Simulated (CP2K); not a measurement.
# Near-edge X-ray absorption of vinylsilane by TDDFT

Aim: the absorption lines of gas-phase vinylsilane (Si L₂,₃ and C K edges), atom by atom, and how they depend on functional, basis and the core-level correction.

Method: linear-response TDDFT with core-valence separation, all-electron GAPW, in CP2K 2026.2.

**1. The starting structure**

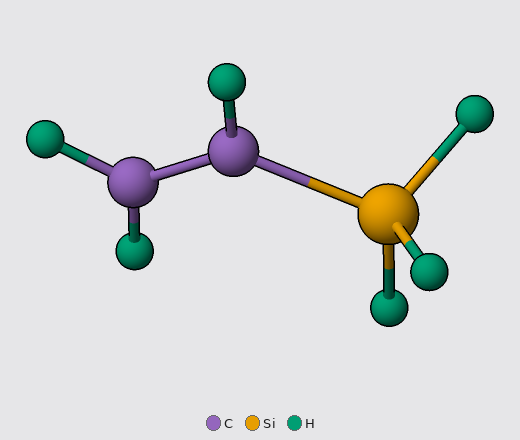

The starting structure, seen from a free direction (carbon purple, silicon orange, hydrogen teal).

Bond lengths: C1–C2 1.340 Å, C2–Si3 1.833 Å, C1–H4 1.087 Å, C1–H5 1.087 Å, C2–H6 1.085 Å, Si3–H7 1.484 Å, Si3–H8 1.485 Å, Si3–H9 1.484 Å. Angles: C1–C2–Si3 126.6°, C1–C2–H6 119.7°, Si3–C2–H6 113.8°, C2–C1–H4 122.5°, C2–C1–H5 120.5°, H4–C1–H5 116.9°, C2–Si3–H7 109.7°, C2–Si3–H8 110.4°, C2–Si3–H9 109.7°, H7–Si3–H8 109.2°, H7–Si3–H9 108.8°, H8–Si3–H9 109.2°.

**2. Relaxing the start structure**

The start structure is a rough guess, built from the bonding pattern.

File run.inp:

```
&GLOBAL
  PROJECT mol
  RUN_TYPE GEO_OPT
  PRINT_LEVEL LOW
  PREFERRED_DIAG_LIBRARY SCALAPACK
&END GLOBAL
&MOTION
  &GEO_OPT
    OPTIMIZER BFGS
    MAX_ITER 60
    MAX_FORCE 6.0E-4
    MAX_DR 6.0E-3
    RMS_DR 3.0E-3
  &END GEO_OPT
&END MOTION
&FORCE_EVAL
  &DFT
    BASIS_SET_FILE_NAME BASIS_MOLOPT_UZH
    POTENTIAL_FILE_NAME POTENTIAL_UZH
    CHARGE 0
    &MGRID
      CUTOFF 320
      REL_CUTOFF 40
    &END MGRID
    &SCF
      EPS_SCF 1.0E-6
      MAX_SCF 60
    &END SCF
    &XC
      &XC_FUNCTIONAL PBE
      &END XC_FUNCTIONAL
    &END XC
  &END DFT
  &SUBSYS
    &CELL
      ABC 12 12 12
      PERIODIC XYZ
    &END CELL
    &TOPOLOGY
      &CENTER_COORDINATES
      &END CENTER_COORDINATES
    &END TOPOLOGY
    &COORD
      C     1.523700   -0.143700   -0.347100
      C     0.489500    0.091900    0.471100
      Si   -1.287700    0.057300    0.022800
      H     1.393300   -0.387600   -1.398400
      H     2.543700   -0.096700    0.024600
      H     0.673100    0.331400    1.513100
      H    -1.989500   -0.960700    0.842600
      H    -1.451300   -0.277100   -1.414800
      H    -1.894800    1.385100    0.286200
    &END COORD
    &KIND C
      BASIS_SET TZV2P-MOLOPT-PBE-GTH-q4
      POTENTIAL GTH-PBE-q4
    &END KIND
    &KIND Si
      BASIS_SET TZV2P-MOLOPT-PBE-GTH-q4
      POTENTIAL GTH-PBE-q4
    &END KIND
    &KIND H
      BASIS_SET TZV2P-MOLOPT-PBE-GTH-q1
      POTENTIAL GTH-PBE-q1
    &END KIND
  &END SUBSYS
&END FORCE_EVAL
```

The run is started by

```
OMP_NUM_THREADS=2 cp2k.psmp -i run.inp -o run.out
```

Numbers of over 12 decimals in the logs are rounded to 6 here.

Log:

```text
 [... set-up and first SCF ...]
    14 DIIS/Diag.  0.27E-06    1.0     0.00000056       -18.8172622232 -9.05E-12
  *** SCF run converged in    14 steps ***
  Electronic density on regular grids:        -18.0000000002       -0.0000000002
  Core density on regular grids:               17.9999999982       -0.0000000018
  Total charge density on r-space grids:       -0.0000000020
  Total charge density g-space grids:          -0.0000000020
  Overlap energy of the core charge distribution:               1.88479e-06
[...]
Total charge density on r-space grids:       -0.0000000018
  Total charge density g-space grids:          -0.0000000018
  Overlap energy of the core charge distribution:               1.62853e-06
  Self energy of the core charge distribution:                -45.359650
  Core Hamiltonian energy:                                     13.390467
  Hartree energy:                                              19.904645
  Exchange-correlation energy:                                 -6.753776
  Total energy:                                               -18.818312
 ENERGY| Total FORCE_EVAL ( QS ) energy [hartree]            -18.818312
```

It took 2 min on 2 threads of Arm Neoverse V2, shared host; peak memory 0.97 GiB; 3.3 min of CPU time.

The optimisation converged. Bond lengths (Å): C1–C2 1.342, C2–Si3 1.860, C–H 1.093 to 1.096, Si–H 1.491 to 1.493.

**3. Si L₂,₃ edge, PBEh(45%), aug-pc-1**

One atom of each bonding pattern is excited: Si3 (bonded to C and 3 H).

File run.inp:

```
&GLOBAL
  PROJECT mol
  RUN_TYPE ENERGY
  PRINT_LEVEL LOW
  PREFERRED_DIAG_LIBRARY SCALAPACK
&END GLOBAL
&FORCE_EVAL
  &DFT
    BASIS_SET_FILE_NAME EMSL_BASIS_SETS
    POTENTIAL_FILE_NAME POTENTIAL
    AUTO_BASIS RI_XAS MEDIUM
    CHARGE 0
    &MGRID
      CUTOFF 300
      REL_CUTOFF 50
      NGRIDS 5
    &END MGRID
    &QS
      METHOD GAPW
    &END QS
    &POISSON
      PERIODIC NONE
      PSOLVER WAVELET
    &END POISSON
    &SCF
      SCF_GUESS ATOMIC
      EPS_SCF 1.0E-07
      MAX_SCF 60
    &END SCF
    &RELATIVISTIC
      METHOD ZORA
      ZORA_TYPE MP
      TRANSFORMATION ATOM
    &END RELATIVISTIC
    &XC
      &XC_FUNCTIONAL
        &HYB_GGA_XC_PBEH
          _BETA 0.45
        &END HYB_GGA_XC_PBEH
      &END XC_FUNCTIONAL
      &HF
        FRACTION 0.45
        &MEMORY
          MAX_MEMORY 3600
        &END MEMORY
      &END HF
    &END XC
    &XAS_TDP
      &DONOR_STATES
        DEFINE_EXCITED BY_INDEX
        ATOM_LIST 3
        STATE_TYPES 2p
        N_SEARCH 7
        LOCALIZE
      &END DONOR_STATES
      TAMM_DANCOFF T
      N_EXCITED 16
      EXCITATIONS RCS_SINGLET
      EXCITATIONS RCS_TRIPLET
      SOC
      GRID Si 150 200
      &KERNEL
        RI_REGION 3
        &XC_FUNCTIONAL
          &HYB_GGA_XC_PBEH
            _BETA 0.45
          &END HYB_GGA_XC_PBEH
        &END XC_FUNCTIONAL
        &EXACT_EXCHANGE
          FRACTION 0.45
        &END EXACT_EXCHANGE
      &END KERNEL
    &END XAS_TDP
    &LOCALIZE
    &END LOCALIZE
  &END DFT
  &SUBSYS
    &CELL
      ABC 13 13 13
      PERIODIC NONE
    &END CELL
    &TOPOLOGY
      &CENTER_COORDINATES
      &END CENTER_COORDINATES
    &END TOPOLOGY
    &COORD
      C     1.510435   -0.140336   -0.338655
      C     0.503498    0.100547    0.515818
      Si   -1.289799    0.056852    0.022756
      H     1.329888   -0.381693   -1.389347
      H     2.556806   -0.107245   -0.024784
      H     0.759307    0.336662    1.554983
      H    -2.038397   -0.960013    0.819764
      H    -1.388857   -0.282356   -1.425966
      H    -1.942881    1.377582    0.265430
    &END COORD
    &KIND C
      BASIS_SET aug-pc-1
      POTENTIAL ALL
    &END KIND
    &KIND Si
      BASIS_SET aug-pc-1
      POTENTIAL ALL
    &END KIND
    &KIND H
      BASIS_SET aug-pc-1
      POTENTIAL ALL
    &END KIND
  &END SUBSYS
&END FORCE_EVAL
```

Log:

```text
[banner, memory and clock lines left out]
 [... set-up lines ...]
 [... banner ...]
 TOTAL NUMBERS AND MAXIMUM NUMBERS
  Total number of            - Atomic kinds:                                   3
                             - Atoms:                                          9
                             - Shell sets:                                    54
                             - Shells:                                        59
                             - Primitive Cartesian functions:                 95
                             - Cartesian basis functions:                    133
                             - Spherical basis functions:                    127
  Maximum angular momentum of the orbital basis functions:                     2
 SCF PARAMETERS         Density guess:                                    ATOMIC
                        max_scf:                                              60
                        max_scf_history:                                       0
                        max_diis:                                              4
                        eps_scf:                                        1.00E-07
                        eps_scf_history:                                0.00E+00
                        eps_diis:                                       1.00E-01
                        eps_eigval:                                     1.00E-05
                        level_shift [a.u.]:                             0.000000
                        Mixing method:                           DIRECT_P_MIXING
                        No outer SCF
 Extrapolation method: initial_guess
 Number of electrons:                                                         32
 Number of occupied orbitals:                                                 16
 Number of molecular orbitals:                                                16
 Number of orbital functions:                                                127
 Number of independent orbital functions:                                    127
 SCF WAVEFUNCTION OPTIMIZATION
  Step     Update method      Time    Convergence         Total energy    Change
     1 P_Mix/Diag. 0.40E+00    5.8     0.35959478      -370.4176307007 -3.70E+02
     2 P_Mix/Diag. 0.40E+00    2.1     0.22898895      -370.1439419282  2.74E-01
     3 P_Mix/Diag. 0.40E+00    2.1     0.16255699      -370.0413547649  1.03E-01
     4 P_Mix/Diag. 0.40E+00    2.1     0.11078542      -370.0037060423  3.76E-02
     5 P_Mix/Diag. 0.40E+00    2.1     0.07396256      -369.9900194367  1.37E-02
     6 DIIS/Diag.  0.33E-02    2.0     0.05554277      -369.9851212364  4.90E-03
     7 DIIS/Diag.  0.37E-03    2.0     0.00060680      -369.9827522423  2.37E-03
     8 DIIS/Diag.  0.21E-03    2.1     0.00020808      -369.9827524615 -2.19E-07
     9 DIIS/Diag.  0.16E-03    2.1     0.00017582      -369.9827524893 -2.78E-08
    10 DIIS/Diag.  0.11E-04    2.1     0.00001527      -369.9827525129 -2.37E-08
    11 DIIS/Diag.  0.23E-05    2.0     0.00000344      -369.9827525132 -2.16E-10
    12 DIIS/Diag.  0.15E-05    2.1     0.00000099      -369.9827525132 -7.56E-12
    13 DIIS/Diag.  0.12E-05    2.1     0.00000045      -369.9827525132 -1.42E-12
    14 DIIS/Diag.  0.16E-06    2.0     0.00000019      -369.9827525132 -5.68E-13
    15 DIIS/Diag.  0.57E-07    2.0     0.00000003      -369.9827525132  1.71E-13
  *** SCF run converged in    15 steps ***
  Electronic density on regular grids:        -22.1221839538        9.8778160462
  Core density on regular grids:               32.0000000000       -0.0000000000
  Hard and soft densities (Lebedev):         -152.0252288458     -142.1474132248
  Total Rho_soft + Rho1_hard - Rho1_soft      -31.9999995749
  Total charge density (r-space):               0.0000004251
  Total Rho_soft + Rho0_soft (g-space):         0.0000000973
  Overlap energy of the core charge distribution:               6.31763e-06
  Self energy of the core charge distribution:               -192.348744
  Core Hamiltonian energy:                                   -174.656310
  Hartree energy:                                              58.748922
  Exchange-correlation energy:                                 -5.887182
  Hartree-Fock Exchange energy:                               -14.758316
  GAPW| Exc from hard and soft atomic rho1:                   -13.125949
  GAPW| local Eh = 1 center integrals:                        -27.955180
  Total energy:                                              -369.982753
  !===========================================================================!
  !                              XAS TDP                                      !
  !    Starting TDDFPT driven X-rays absorption spectroscopy calculations     !
  !===========================================================================!
  # Create and initialize the XAS_TDP environment
 LOCALIZE| The spread relative to a set of orbitals is computed
 LOCALIZE| Orbitals to be localized: Those with index between          1 and        7
 LOCALIZE| Spread defined by the Berry phase operator
 LOCALIZE| Optimal unitary transformation generated by Jacobi algorithm
  XAS_TDP| Reference calculation: Restricted Closed-Shell Kohn-Sham
  XAS_TDP| Tamm-Dancoff Approximation (TDA): On
  XAS_TDP| Transition Dipole Representation: VELOCITY
  XAS_TDP| EPS_PGF_XAS: 1.0E-05 (= EPS_PGF_ORB)
  XAS_TDP| EPS_FILTER: 1.0E-10
  XAS_TDP| Radial Grid(s) Info: Kind,  na,  nr
                                  Si, 150, 200
  XAS_TDP| RI Region's Radius:  3.00 Ang
  XAS_TDP| XC Kernel Functional(s) used for the kernel:
 [... set-up lines ...]
  XAS_TDP| Exact Exchange Kernel: Yes
  EXACT_EXCHANGE| Scale: 0.450
  EXACT_EXCHANGE| Potential : Coulomb
  EXACT_EXCHANGE| EPS_SCREENING: 1.0E-08
  XAS_TDP| Overlap matrix occupation:  1.00
  # Localizing core orbitals for better identification
    Spread Functional     sum_in -w_i ln(|z_in|^2)    sum_in w_i(1-|z_in|^2)
                          sum_in w_i(1-|z_in|^2)/n
    Initial Spread (Berry) :                 1.7064509238        1.6992658622
                                             0.2427522660
    Localization by iterative Jacobi rotation
    Localization  for spin   1 converged in   1744 iterations
    Spread Functional     sum_in -w_i ln(|z_in|^2)    sum_in w_i(1-|z_in|^2)
                          sum_in w_i(1-|z_in|^2)/n
    Total Spread (Berry) :                   1.3871736521        1.3831759432
                                             0.1975965633
  # Diagonalize localized MOs wrt the KS matrix in the subspace of each excited
    atom for better donor state identification.
  # Assign the relevant subset of the    7  lowest energy MOs to excited atoms
                    Associated    Associated        Distance to   MO spread (Ang^2)
  Spin  MO index    atom index     atom kind    MO center (Ang)   -w_i ln(|z_ij|^2)
     1         1             3            Si          4.077E-07           4.681E-03
     1         4             3            Si          7.310E-05           1.075E-01
     1         5             3            Si          6.774E-05           1.017E-01
     1         6             3            Si          2.758E-05           1.017E-01
     1         7             3            Si          4.673E-05           1.017E-01
  # Integrating the xc kernel on the atomic grids ...
      Excited atom, natoms in RI_REGION:
                 3                    7
  # Computing the RI 3-center Coulomb integrals ...
  # Computing the RI 3-center Exchange integrals for batch    1(/   1) of 1 atoms of kind: Si
  # Start of calculations for donor state of type 2p for atom   3 of kind Si
    The following localized MO(s) have been associated with the donor state(s)
    based on the overlap with the components of a minimal STO basis:
                                             Spin   MO index     overlap(sum)
                                                1          5          1.42756
                                                1          6          1.33747
                                                1          7          1.26052
    The next best overlap for spin 1 is 0.00021 for MO with index    4
    Mulliken population analysis retricted to the associated MO(s) yields:
                                                  Spin  MO index     charge
                                                     1         5      1.000
                                                     1         6      1.000
                                                     1         7      1.000
    Calculations done:
    First singlet XAS excitation energy (eV):                101.019765
    First triplet XAS excitation energy (eV):                100.886454
    First SOC XAS excitation energy (eV):                    100.716415
  !===========================================================================!
  !     End of TDDFPT driven X-rays absorption spectroscopy calculations      !
  !===========================================================================!
 ENERGY| Total FORCE_EVAL ( QS ) energy [hartree]           -369.982753
```

It took 42 s on 2 threads; peak memory 1.4 GiB; 68 s of CPU time.

127 basis functions. The leading line of an atom is its first one with 35 % of the strongest within 2.5 eV of its lowest line over the strength cut. The first lines with a strength over 0.0003, states within 0.01 eV together:

```
                     atom  energy (eV)  states  strength, one atom
Si3 (bonded to C and 3 H)       100.72       3              0.0003
                                100.80       2              0.0020
                                100.86       1              0.0033
                                101.21       2              0.0005
                                101.28       1              0.0063
                                101.33       2              0.0005
                                101.36       1              0.0009
```

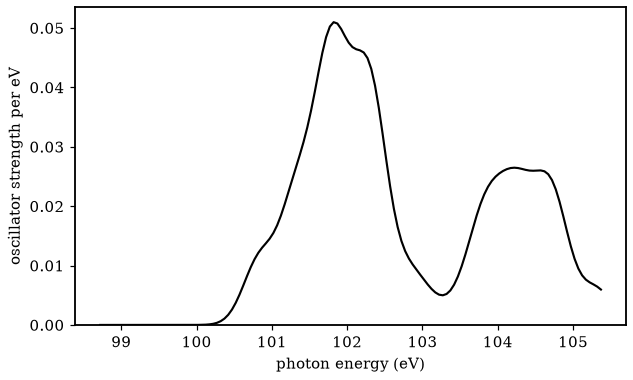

The Si L₂,₃ spectrum of all atoms, Gaussian full width 0.5 eV.

**4. GW2X correction, Si L₂,₃ edge**

Changed: GW2X switched on. The orbitals of the earlier run with this functional and basis are copied in, so most of the SCF is skipped.

Edit run.inp of step 3 so:

```diff
@@ -25,3 +25,3 @@
     &SCF
-      SCF_GUESS ATOMIC
+      SCF_GUESS RESTART
       EPS_SCF 1.0E-07
@@ -72,2 +72,4 @@
       &END KERNEL
+      &GW2X
+      &END GW2X
     &END XAS_TDP
```

Log:

```text
 [... SCF ...]
 Total energy:                                              -369.982753
 [...]
  # Start of calculations for donor state of type 2p for atom   3 of kind Si
    The following localized MO(s) have been associated with the donor state(s)
    based on the overlap with the components of a minimal STO basis:
                                             Spin   MO index     overlap(sum)
                                                1          5          1.42756
                                                1          6          1.33747
                                                1          7          1.26052
    The next best overlap for spin 1 is 0.00021 for MO with index    4
    Mulliken population analysis retricted to the associated MO(s) yields:
                                                  Spin  MO index     charge
                                                     1         5      1.000
                                                     1         6      1.000
                                                     1         7      1.000
    - GW2X correction for donor MO with spin  1 and MO index    5:
                             iteration                convergence (eV)
                                     1                        6.532414
                                     2                        0.317428
                                     3                        0.021015
                                     4                        0.002962
      Final GW2X shift for this donor MO (eV):   3.700047
    - GW2X correction for donor MO with spin  1 and MO index    6:
                             iteration                convergence (eV)
[...]
Final GW2X shift for this donor MO (eV):   3.701390
    - GW2X correction for donor MO with spin  1 and MO index    7:
                             iteration                convergence (eV)
[...]
4                        0.022294
                                     5                        0.001749
      Final GW2X shift for this donor MO (eV):   3.708114
    Calculations done:
    First singlet XAS excitation energy (eV):                104.727070
    First triplet XAS excitation energy (eV):                104.587918
    First SOC XAS excitation energy (eV):                    104.419194
    Ionization potentials for XPS (GW2X + SOC):              108.049296
                                                             107.459799
                                                             107.460042
  !===========================================================================!
  !     End of TDDFPT driven X-rays absorption spectroscopy calculations      !
  !===========================================================================!
 ENERGY| Total FORCE_EVAL ( QS ) energy [hartree]           -369.007563
```

Elapsed: 14 s, on 2 threads; peak memory 1.4 GiB.

The closing ENERGY line (-369.008 Ha) differs from the SCF total energy (-369.983 Ha); it is printed after the GW2X step and isn't used here.

The lowest line over the strength cut lies at 104.51 eV, against 100.72 eV (PBEh(45%), aug-pc-1).

Core ionisation energies at this level: Si3 107.46/107.46/108.05 eV; the 2p½ level lies 0.59 eV above the 2p3/2 pair.

(Part 1 of 2 ends here.)

[Banner, clock and machine lines of the logs are left out without a mark of their own.]

[Logs are printed without paths, hosts, clocks, repeated set-up lines and the standing remarks that a program may print on its own settings, such as how far it seeks lower states.]

[Hosts, paths, dates, database ids (printed as entryN), source tags and the programs' standing remarks are cut or masked in the printed files.]
